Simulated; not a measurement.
# P on Mo(110): change of the work function, part 2 of 4

Wanted: Δφ(θ) for P/Mo(110), starting from the hollow site.

Plane-wave DFT, PBE, built-in PAW.

So far, work function, upper face (eV): step 2 (the clean slab) 4.60.

### Step 3. Adsorbate added, k-mesh 4×4×1, coverage 0.111 ML

System of this step: Mo36P (P/Mo(110)). The cell holds 37 atoms: 36 Mo and 1 P. Cell: a = 8.184 Å, b = 8.184 Å, c = 26.844 Å, α = 90.0°, β = 90.0°, γ = 70.5°. Vacuum lies along c.

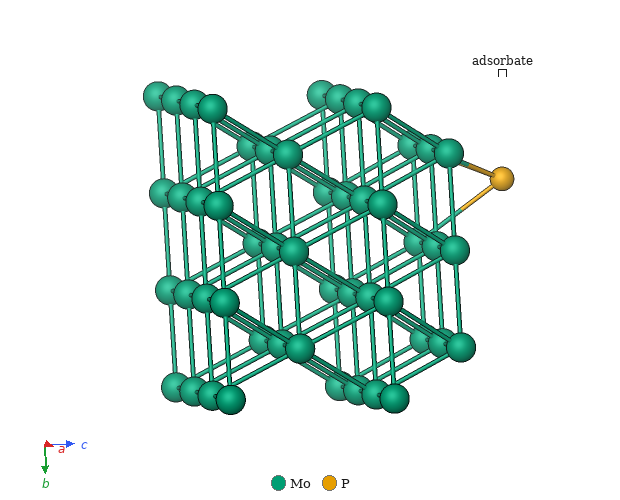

The cell of this step (molybdenum teal, phosphorus orange). Some periodic images of atoms are drawn too.

The clean slab as it ended is repeated in the plane and the adsorbate is set on one face; the cell's size fixes the coverage, and the k-mesh shrinks with it to keep the sampling density about even. Adsorbate and upper layers relax, since the dipole depends on the height.

input.yaml

```yaml
crystal:
  lattice:
    - [6.6821590821, -4.725, 0.0]
    - [6.6821590821, 4.725, 0.0]
    - [0.0, 0.0, 26.8441654848]
  atoms:
    - { symbol: Mo, position: [0.0, 0.0, 0.3352683847] }
    - { symbol: Mo, position: [0.1666666667, 0.1666666667, 0.4182430766] }
    - { symbol: Mo, position: [0.0, 0.0, 0.5020460078] }
    - { symbol: Mo, position: [0.1666666667, 0.1666666667, 0.5819945442] }
    - { symbol: Mo, position: [0.0, 0.3333333333, 0.3352683847] }
    - { symbol: Mo, position: [0.1666666667, 0.5, 0.4182430766] }
    - { symbol: Mo, position: [0.0, 0.3333333333, 0.5020460078] }
    - { symbol: Mo, position: [0.1666666667, 0.5, 0.5819945442] }
    - { symbol: Mo, position: [0.0, 0.6666666667, 0.3352683847] }
    - { symbol: Mo, position: [0.1666666667, 0.8333333333, 0.4182430766] }
    - { symbol: Mo, position: [0.0, 0.6666666667, 0.5020460078] }
    - { symbol: Mo, position: [0.1666666667, 0.8333333333, 0.5819945442] }
    - { symbol: Mo, position: [0.3333333333, 0.0, 0.3352683847] }
    - { symbol: Mo, position: [0.5, 0.1666666667, 0.4182430766] }
    - { symbol: Mo, position: [0.3333333333, 0.0, 0.5020460078] }
    - { symbol: Mo, position: [0.5, 0.1666666667, 0.5819945442] }
    - { symbol: Mo, position: [0.3333333333, 0.3333333333, 0.3352683847] }
    - { symbol: Mo, position: [0.5, 0.5, 0.4182430766] }
    - { symbol: Mo, position: [0.3333333333, 0.3333333333, 0.5020460078] }
    - { symbol: Mo, position: [0.5, 0.5, 0.5819945442] }
    - { symbol: Mo, position: [0.3333333333, 0.6666666667, 0.3352683847] }
    - { symbol: Mo, position: [0.5, 0.8333333333, 0.4182430766] }
    - { symbol: Mo, position: [0.3333333333, 0.6666666667, 0.5020460078] }
    - { symbol: Mo, position: [0.5, 0.8333333333, 0.5819945442] }
    - { symbol: Mo, position: [0.6666666667, 0.0, 0.3352683847] }
    - { symbol: Mo, position: [0.8333333333, 0.1666666667, 0.4182430766] }
    - { symbol: Mo, position: [0.6666666667, 0.0, 0.5020460078] }
    - { symbol: Mo, position: [0.8333333333, 0.1666666667, 0.5819945442] }
    - { symbol: Mo, position: [0.6666666667, 0.3333333333, 0.3352683847] }
    - { symbol: Mo, position: [0.8333333333, 0.5, 0.4182430766] }
    - { symbol: Mo, position: [0.6666666667, 0.3333333333, 0.5020460078] }
    - { symbol: Mo, position: [0.8333333333, 0.5, 0.5819945442] }
    - { symbol: Mo, position: [0.6666666667, 0.6666666667, 0.3352683847] }
    - { symbol: Mo, position: [0.8333333333, 0.8333333333, 0.4182430766] }
    - { symbol: Mo, position: [0.6666666667, 0.6666666667, 0.5020460078] }
    - { symbol: Mo, position: [0.8333333333, 0.8333333333, 0.5819945442] }
    - { symbol: P, position: [0.28, 0.28, 0.6647316153] }
kpoints:
  mp_grid: { grid: [4, 4, 1] }
hamiltonian:
  xc: pbe
scf:
  occupations: { method: fermi_dirac, width: 0.1 }
  convergence: { dr2_threshold: 1.0e-08 }
efield:
  axis: 3
  dipole_correction: true
  ramp_position: 0.97
  ramp_width: 0.06
relax:
  f_tol: 0.02
  max_steps: 60
  constraints:
    - { sites: [0, 1, 4, 5, 8, 9, 12, 13, 16, 17, 20, 21, 24, 25, 28, 29, 32, 33] }
output:
  write_potential: true
  write_density: true
  volumetric_format: npy
```

Command:

```bash
$ dft run input.yaml --threads 4 --pin off --max-ram 16384MiB --backend cpu --events-out ev --progress --plain --runs-dir out
```

Numbers of over 12 decimals in the logs are rounded to 6 here.

The log of the run:

```text
[...]
Crystal: 37 atoms, lattice volume = 1695.113 Å³
Basis set: ecut = 420 eV, 33149 PW (Γ), exchange–correlation on 120×120×360 points (8 copies of the dense FFT grid, shifted against one another)
Bands: 306, of which v1, the nominal top of the filled ones, is band 255 counted from 1 (254 counted from 0)
Symmetry: 2 space group operations
[...]
k-points: 7 of 16 (time reversal used)
[...]
SCF iter   1: F=—  HF=-179151.603573 eV  |F-HF|=—  |Δ(HF+E_count)|=         —  Δρ=3.93e-3  dr2=1.30e0  ethr=1.77e-3  p=-0.028 e·Å  D=-3.01e-3 V/Å  ΔV_dip=0.08 eV  dr2_dipole=4.55e-2  V_vac-E_F(+/−)=4.91/4.83 eV  ⟨swp⟩=10.3  Hψ=11048  notcnv=0
[...]
SCF iter  10: F=-179151.563712 eV  HF=-179151.563712 eV  |F-HF|=8.67e-9  |Δ(HF+E_count)|=   3.15e-8  Δρ=3.22e-7  dr2=4.10e-9  ethr=1.96e-12  p=-0.119 e·Å  D=-1.27e-2 V/Å  ΔV_dip=0.34 eV  dr2_dipole=2.42e-10  V_vac-E_F(+/−)=5.02/4.68 eV  ⟨swp⟩=10.4  Hψ=14840  notcnv=0
SCF 1 converged in 10 iterations: F = -179151.563712 eV  dr2 = 4.10e-9
[...]
relax step   1: F+E_penalty+E_count = -179151.56371182 eV  Δ(F+E_penalty+E_count) = +0.000e0 eV  max|allowed force component| = 3.381e0 eV/Å  Δτ_max = 0.0000 Å  (10 SCF iters, accepted)
[...]
SCF iter   9: F=-179152.317631 eV  HF=-179152.317631 eV  |F-HF|=3.81e-8  |Δ(HF+E_count)|=   9.00e-8  Δρ=5.31e-7  dr2=7.89e-9  ethr=1.96e-12  p=-0.095 e·Å  D=-1.02e-2 V/Å  ΔV_dip=0.27 eV  dr2_dipole=1.18e-12  V_vac-E_F(+/−)=4.95/4.68 eV  ⟨swp⟩=8.7  Hψ=16527  notcnv=0
SCF 2 converged in 9 iterations: F = -179152.317631 eV  dr2 = 7.89e-9
[...]
relax step   2: F+E_penalty+E_count = -179152.31763060 eV  Δ(F+E_penalty+E_count) = -7.539e-1 eV  max|allowed force component| = 1.986e0 eV/Å  Δτ_max = 0.1949 Å  (9 SCF iters, accepted)
SCF iter   1: F=—  HF=-179152.633423 eV  |F-HF|=—  |Δ(HF+E_count)|=         —  Δρ=2.12e-3  dr2=1.68e-1  ethr=3.88e-4  p=-0.095 e·Å  D=-1.02e-2 V/Å  ΔV_dip=0.27 eV  dr2_dipole=7.42e-3  V_vac-E_F(+/−)=4.95/4.68 eV  ⟨swp⟩=5.1  Hψ=5080  notcnv=0
[...]
SCF iter   9: F=-179152.609294 eV  HF=-179152.609294 eV  |F-HF|=3.59e-8  |Δ(HF+E_count)|=   6.92e-8  Δρ=4.22e-7  dr2=4.45e-9  ethr=1.96e-12  p=-0.067 e·Å  D=-7.13e-3 V/Å  ΔV_dip=0.19 eV  dr2_dipole=1.04e-10  V_vac-E_F(+/−)=4.86/4.67 eV  ⟨swp⟩=10.9  Hψ=15750  notcnv=0
SCF 3 converged in 9 iterations: F = -179152.609294 eV  dr2 = 4.45e-9
relax step   3: F+E_penalty+E_count = -179152.60929363 eV  Δ(F+E_penalty+E_count) = -2.917e-1 eV  max|allowed force component| = 6.807e-1 eV/Å  Δτ_max = 0.1948 Å  (9 SCF iters, accepted)
[...]
relax step   4: F+E_penalty+E_count = -179152.74553595 eV  Δ(F+E_penalty+E_count) = -1.362e-1 eV  max|allowed force component| = 5.530e-1 eV/Å  Δτ_max = 0.1949 Å  (9 SCF iters, accepted)
[...]
relax step   5: F+E_penalty+E_count = -179152.83369453 eV  Δ(F+E_penalty+E_count) = -8.816e-2 eV  max|allowed force component| = 3.117e-1 eV/Å  Δτ_max = 0.2000 Å  (9 SCF iters, accepted)
[...]
relax step   6: F+E_penalty+E_count = -179152.87044275 eV  Δ(F+E_penalty+E_count) = -3.675e-2 eV  max|allowed force component| = 3.062e-2 eV/Å  Δτ_max = 0.2000 Å  (9 SCF iters, accepted)
SCF iter   1: F=—  HF=-179152.869742 eV  |F-HF|=—  |Δ(HF+E_count)|=         —  Δρ=2.54e-4  dr2=1.83e-3  ethr=4.39e-6  p=-0.046 e·Å  D=-4.87e-3 V/Å  ΔV_dip=0.13 eV  dr2_dipole=4.13e-6  V_vac-E_F(+/−)=4.80/4.67 eV  ⟨swp⟩=3.3  Hψ=3697  notcnv=0
[...]
SCF iter   7: F=-179152.870810 eV  HF=-179152.870810 eV  |F-HF|=1.66e-8  |Δ(HF+E_count)|=   5.36e-8  Δρ=3.33e-7  dr2=2.85e-9  ethr=1.96e-12  p=-0.045 e·Å  D=-4.84e-3 V/Å  ΔV_dip=0.13 eV  dr2_dipole=8.12e-12  V_vac-E_F(+/−)=4.80/4.67 eV  ⟨swp⟩=8.4  Hψ=16170  notcnv=0
SCF 7 converged in 7 iterations: F = -179152.870810 eV  dr2 = 2.85e-9
relax step   7: F+E_penalty+E_count = -179152.87081027 eV  Δ(F+E_penalty+E_count) = -3.675e-4 eV  max|allowed force component| = 1.637e-2 eV/Å  Δτ_max = 0.0192 Å  (7 SCF iters, accepted)
NSCF: frozen V_eff on 7 k-points
[...]
SCF converged after 7 iterations
Free energy (F): -179152.870810 eV
[...]
Internal energy: -179151.850502 eV  (E = F + TS)
E sigma→0 (E₀):  -179152.360656 eV
Entropy (-TS):   -1.020309 eV (-27.576 meV/atom)
Fermi energy:    4.051643 eV
Dipole field:    D = -0.004837 V/Å  (p = -0.045312 e·Å, saw-weighted, corrected)
Work function:   Φ+ = 4.8009 eV   Φ− = 4.6711 eV
[...]
--- Forces (eV/Å), atoms counted from 1 ---
  atom   1  Mo    -0.03722213     0.00000000     0.52969253
  atom   2  Mo     0.02930131     0.00000000    -0.42141238
  atom   3  Mo     0.00769461     0.00000000     0.00448555
  atom   4  Mo    -0.00297583     0.00000000    -0.01636968
  atom   5  Mo    -0.01322134    -0.01701683     0.50592405
  atom   6  Mo     0.00051083    -0.00632270    -0.47737356
  atom   7  Mo    -0.00327548     0.01514356    -0.00473886
  atom   8  Mo    -0.00136671     0.00411715     0.00672100
  atom   9  Mo    -0.00010031    -0.03509092     0.47590550
  atom  10  Mo     0.11843085    -0.02130519    -0.58264400
  atom  11  Mo    -0.00125192    -0.00819914     0.00030066
  atom  12  Mo     0.00085284    -0.00265095     0.00805073
  atom  13  Mo    -0.01322134     0.01701683     0.50592405
  atom  14  Mo     0.00051083     0.00632270    -0.47737356
  atom  15  Mo    -0.00327548    -0.01514356    -0.00473886
  atom  16  Mo    -0.00136671    -0.00411715     0.00672100
  atom  17  Mo    -0.00051683     0.00000000     0.51202037
  atom  18  Mo    -0.02740859     0.00000000    -0.42292976
  atom  19  Mo    -0.00660733     0.00000000     0.00025677
  atom  20  Mo     0.00035473     0.00000000    -0.00040677
  atom  21  Mo     0.01333396    -0.01687980     0.50619459
  atom  22  Mo    -0.11771827     0.02230202    -0.58212171
  atom  23  Mo    -0.00249330     0.00580258    -0.00299864
  atom  24  Mo     0.00409675     0.00253049     0.00781714
  atom  25  Mo    -0.00010031     0.03509092     0.47590550
  atom  26  Mo     0.11843085     0.02130519    -0.58264400
  atom  27  Mo    -0.00125192     0.00819914     0.00030066
  atom  28  Mo     0.00085284     0.00265095     0.00805073
  atom  29  Mo     0.01333396     0.01687980     0.50619459
  atom  30  Mo    -0.11771827    -0.02230202    -0.58212171
  atom  31  Mo    -0.00249330    -0.00580258    -0.00299864
  atom  32  Mo     0.00409675    -0.00253049     0.00781714
  atom  33  Mo     0.03742144     0.00000000     0.52953374
  atom  34  Mo    -0.00161964     0.00000000    -0.41527084
  atom  35  Mo     0.00308086     0.00000000    -0.00150468
  atom  36  Mo     0.00183261     0.00000000    -0.01427049
  atom  37  P      0.00108746     0.00000000    -0.00589781
  max |Σ_I F_I| component: 1.85e-5 eV/Å
--- Band table (eV; the first three rows and the last of 7) ---
  k-point 0: bands = [... 251 lower, 4.0603, 4.0764, 4.1966, 4.2585, 4.3551, 4.3679, 4.4444, 4.5834, ... 47 higher]
  k-point 1: bands = [... 251 lower, 3.9731, 4.0076, 4.1957, 4.2582, 4.3335, 4.3973, 4.4456, 4.4793, ... 47 higher]
  k-point 2: bands = [... 251 lower, 3.9832, 4.0385, 4.0848, 4.1198, 4.1316, 4.2854, 4.2918, 4.3510, ... 47 higher]
  k-point 6: bands = [... 251 lower, 3.5528, 3.5714, 3.5864, 3.6399, 3.6441, 3.8256, 3.8322, 3.8860, ... 47 higher]
--- Relaxed structure (7 steps of the walk, 7 accepted, 0 SCFs on fresh bases) ---
  F+E_penalty+E_count = -179152.87081027 eV   max|allowed force component| = 1.637e-2 eV/Å
  atoms:
    - { symbol: Mo, position: [0.0, 0.0, 0.335268] }
    - { symbol: Mo, position: [0.1666666667, 0.1666666667, 0.4182430766] }
    - { symbol: Mo, position: [0.0015548, 0.0015548, 0.502510] }
    - { symbol: Mo, position: [0.170586, 0.170586, 0.585273] }
    - { symbol: Mo, position: [2.7755575615628914e-17, 0.333333, 0.335268] }
    - { symbol: Mo, position: [0.166667, 0.5, 0.4182430766] }
    - { symbol: Mo, position: [0.000273741, 0.334498, 0.502518] }
    - { symbol: Mo, position: [0.156838, 0.509871, 0.582656] }
    - { symbol: Mo, position: [0.0, 0.6666666667, 0.335268] }
    - { symbol: Mo, position: [0.166667, 0.8333333333, 0.4182430766] }
    - { symbol: Mo, position: [-0.00240439, 0.669058, 0.500785] }
    - { symbol: Mo, position: [0.167716, 0.836831, 0.581970] }
    - { symbol: Mo, position: [0.333333, 2.7755575615628914e-17, 0.335268] }
    - { symbol: Mo, position: [0.5, 0.166667, 0.4182430766] }
    - { symbol: Mo, position: [0.334498, 0.000273741, 0.502518] }
    - { symbol: Mo, position: [0.509871, 0.156838, 0.582656] }
    - { symbol: Mo, position: [0.333333, 0.333333, 0.335268] }
    - { symbol: Mo, position: [0.5, 0.5, 0.4182430766] }
    - { symbol: Mo, position: [0.333381, 0.333381, 0.501825] }
    - { symbol: Mo, position: [0.496122, 0.496122, 0.585196] }
    - { symbol: Mo, position: [0.3333333333, 0.666667, 0.335268] }
    - { symbol: Mo, position: [0.500000, 0.833333, 0.4182430766] }
    - { symbol: Mo, position: [0.332109, 0.666541, 0.502498] }
    - { symbol: Mo, position: [0.498844, 0.829834, 0.581976] }
    - { symbol: Mo, position: [0.6666666667, 0.0, 0.335268] }
    - { symbol: Mo, position: [0.8333333333, 0.166667, 0.4182430766] }
    - { symbol: Mo, position: [0.669058, -0.00240439, 0.500785] }
    - { symbol: Mo, position: [0.836831, 0.167716, 0.581970] }
    - { symbol: Mo, position: [0.666667, 0.3333333333, 0.335268] }
    - { symbol: Mo, position: [0.833333, 0.500000, 0.4182430766] }
    - { symbol: Mo, position: [0.666541, 0.332109, 0.502498] }
    - { symbol: Mo, position: [0.829834, 0.498844, 0.581976] }
    - { symbol: Mo, position: [0.6666666667, 0.6666666667, 0.335268] }
    - { symbol: Mo, position: [0.8333333333, 0.8333333333, 0.4182430766] }
    - { symbol: Mo, position: [0.665053, 0.665053, 0.502522] }
    - { symbol: Mo, position: [0.833290, 0.833290, 0.580707] }
    - { symbol: P, position: [0.333327, 0.333327, 0.646178] }
```

It took 22 min on 4 threads of Arm Neoverse V1, shared host; peak memory 9.4 GiB.

Step by step:

```csv
step,energy less that of the first step (eV),largest force component (eV/Å)
1,0.0000,3.3814
2,-0.7539,1.9863
3,-1.0456,0.6807
4,-1.1818,0.5530
5,-1.2700,0.3117
6,-1.3067,0.0306
7,-1.3071,0.0164
```

Forces are held to the 2 operations that the run works with; a distortion that breaks them can't arise in this run.

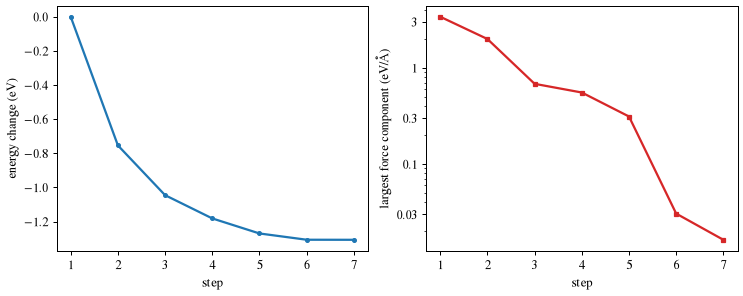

Energy and largest force along the relaxation.

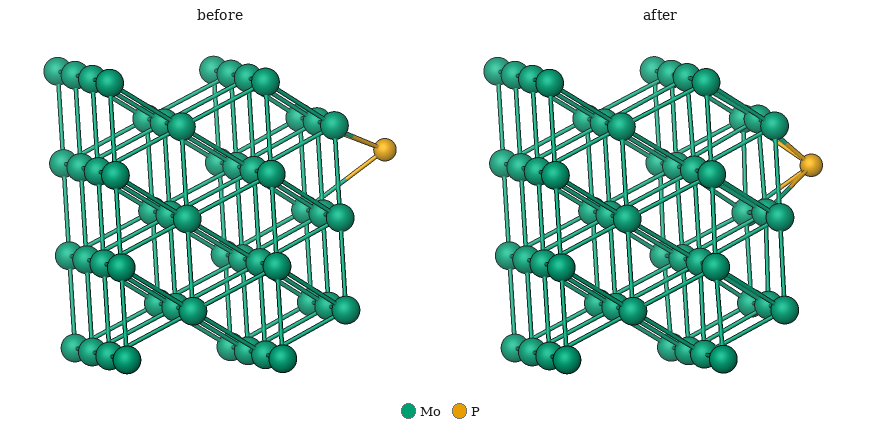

Before and after, at one scale.

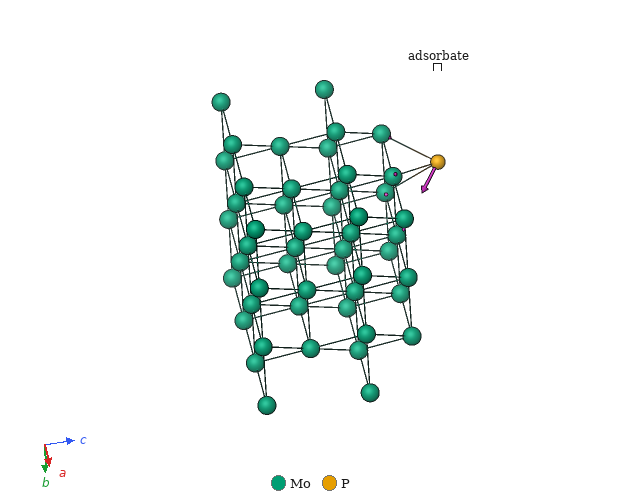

Displacements in the relaxation, exaggerated; the longest in the cell stands for 0.87 Å. Some periodic images of atoms are drawn too.

The atoms that moved most (Å):

```csv
atom,dx,dy,dz,length
P37,0.713,0.000,-0.498,0.869
Mo4,0.052,0.000,0.088,0.102
Mo20,-0.052,0.000,0.086,0.100
Mo16,0.000,-0.093,0.018,0.095
Mo8,0.000,0.093,0.018,0.095
Mo27,0.000,-0.023,-0.034,0.041
Mo11,0.000,0.023,-0.034,0.041
Mo36,-0.001,0.000,-0.035,0.035
```

The relaxed structure:

```cif
data_structure
_symmetry_space_group_name_H-M 'P 1'
_symmetry_Int_Tables_number 1
_cell_length_a 8.1839
_cell_length_b 8.1839
_cell_length_c 26.8442
_cell_angle_alpha 90.000
_cell_angle_beta 90.000
_cell_angle_gamma 70.529
_cell_volume 1695.11
loop_
_atom_site_label
_atom_site_type_symbol
_atom_site_fract_x
_atom_site_fract_y
_atom_site_fract_z
_atom_site_occupancy
Mo1 Mo 0.00000 0.00000 0.33527 1
Mo2 Mo 0.16667 0.16667 0.41824 1
Mo3 Mo 0.00155 0.00155 0.50251 1
Mo4 Mo 0.17059 0.17059 0.58527 1
Mo5 Mo 0.00000 0.33333 0.33527 1
Mo6 Mo 0.16667 0.50000 0.41824 1
Mo7 Mo 0.00027 0.33450 0.50252 1
Mo8 Mo 0.15684 0.50987 0.58266 1
Mo9 Mo 0.00000 0.66667 0.33527 1
Mo10 Mo 0.16667 0.83333 0.41824 1
Mo11 Mo 0.99760 0.66906 0.50078 1
Mo12 Mo 0.16772 0.83683 0.58197 1
Mo13 Mo 0.33333 0.00000 0.33527 1
Mo14 Mo 0.50000 0.16667 0.41824 1
Mo15 Mo 0.33450 0.00027 0.50252 1
Mo16 Mo 0.50987 0.15684 0.58266 1
Mo17 Mo 0.33333 0.33333 0.33527 1
Mo18 Mo 0.50000 0.50000 0.41824 1
Mo19 Mo 0.33338 0.33338 0.50182 1
Mo20 Mo 0.49612 0.49612 0.58520 1
Mo21 Mo 0.33333 0.66667 0.33527 1
Mo22 Mo 0.50000 0.83333 0.41824 1
Mo23 Mo 0.33211 0.66654 0.50250 1
Mo24 Mo 0.49884 0.82983 0.58198 1
Mo25 Mo 0.66667 0.00000 0.33527 1
Mo26 Mo 0.83333 0.16667 0.41824 1
Mo27 Mo 0.66906 0.99760 0.50078 1
Mo28 Mo 0.83683 0.16772 0.58197 1
Mo29 Mo 0.66667 0.33333 0.33527 1
Mo30 Mo 0.83333 0.50000 0.41824 1
Mo31 Mo 0.66654 0.33211 0.50250 1
Mo32 Mo 0.82983 0.49884 0.58198 1
Mo33 Mo 0.66667 0.66667 0.33527 1
Mo34 Mo 0.83333 0.83333 0.41824 1
Mo35 Mo 0.66505 0.66505 0.50252 1
Mo36 Mo 0.83329 0.83329 0.58071 1
P37 P 0.33333 0.33333 0.64618 1
```

Numbers from this step:

| Item | Value |
| --- | --- |
| energy at zero smearing | -179152.3607 eV |
| work function, upper face | 4.801 eV |
| work function, lower face | 4.671 eV |
| dipole along the normal | -0.04531 e·Å |
| step between the vacuum levels | 0.1298 eV |

Running mean over 2.227 Å of the planar mean; the ramp of the sawtooth is left out. The electron's electrostatic potential energy less the Fermi level by z:

```csv
z (Å),electron's electrostatic potential energy less the Fermi level (eV)
4,4.67
6,4.53
8,-5.99
10,-12.7
12,-12.7
14,-13.3
16,-11.9
18,3.08
20,4.78
22,4.80
```

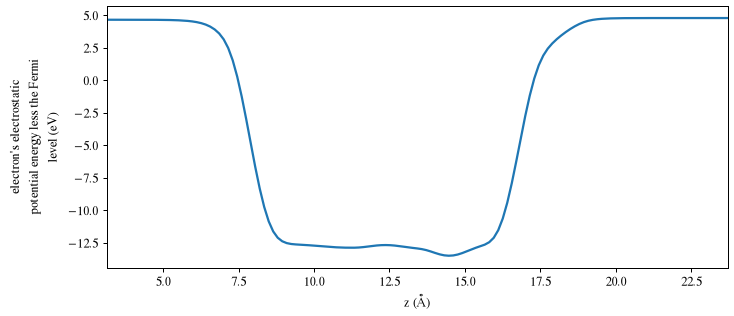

Electron's electrostatic potential energy less the Fermi level, plotted against z.

The relaxation took 7 steps and lowered the energy by 1.3 eV; the largest force on the free atoms ends at 0.016 eV/Å.

The covered face has 4.80 eV, +0.20 eV against the clean one; the bare back face has moved by -0.02 eV, a measure of how thin the slab is.

[end of part 2 of 4]

[Logs are printed without paths, hosts, clocks, repeated set-up lines and the standing remarks that a program may print on its own settings, such as how far it seeks lower states.]

[Hosts, paths, dates, database ids (printed as entryN), source tags and the programs' standing remarks are cut or masked in the printed files.]

[Maps of the electrostatic potential energy from the program leave out the sawtooth potential of an applied field or a dipole correction, so their vacuum need not be flat; planar profiles and work functions include it.]
